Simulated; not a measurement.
# CdF₂: phonon dispersion

A single layer of CdF₂ with a hexagonal cell, 2.0 Å from its lowest to its highest nuclei; a = 3.553 Å in the plane. The plot shows phonons computed with PBE from force constants that density-functional perturbation theory gave on 6 × 6 × 1 wavevectors (a plane-wave cutoff of 420 eV and 12 × 12 × 1 k-points). Acoustic and optical branches have colours of their own. The density of states beside it is slightly smoothed.

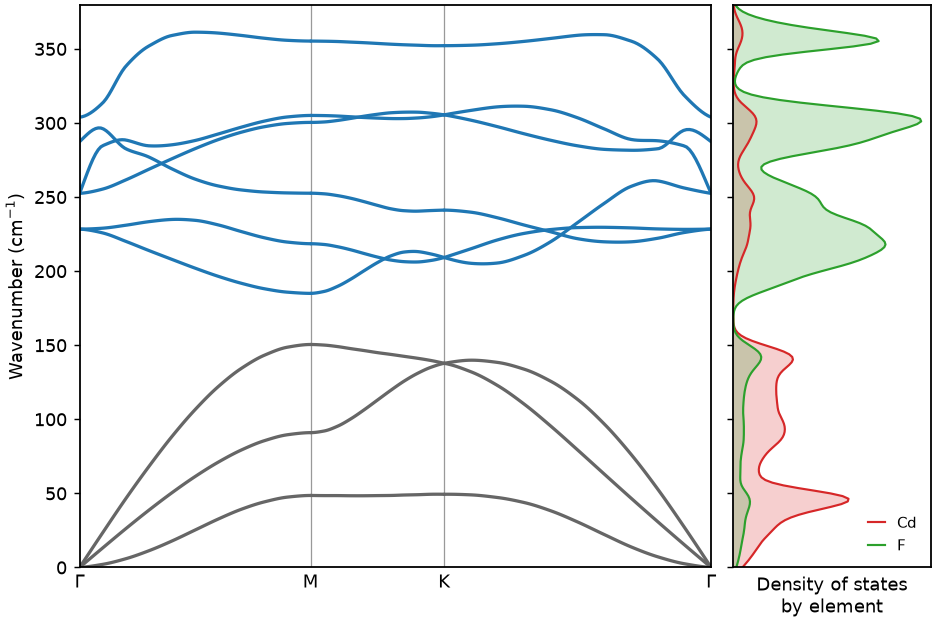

**What is the highest frequency on the path, in cm⁻¹ and in THz?** 361 cm⁻¹, which is 10.83 THz.

**How many atoms does the primitive cell hold, judging by the number of branches?** Three: there are 9 branches, three for each atom.

**What is the widest gap in the spectrum on these lines?** It runs from 150 to 185 cm⁻¹, with three branches below it.

Under the gap Cd carries about 80 % of the kinetic energy, over it F carries about 90 %.

Measured cost: 5.8 min on 8 threads of Arm Neoverse V1, shared host (DFPT phonons, PBE, CdF2, 3 atoms, k-mesh 12×12×1, cutoff 420 eV, q-mesh 6×6×1).
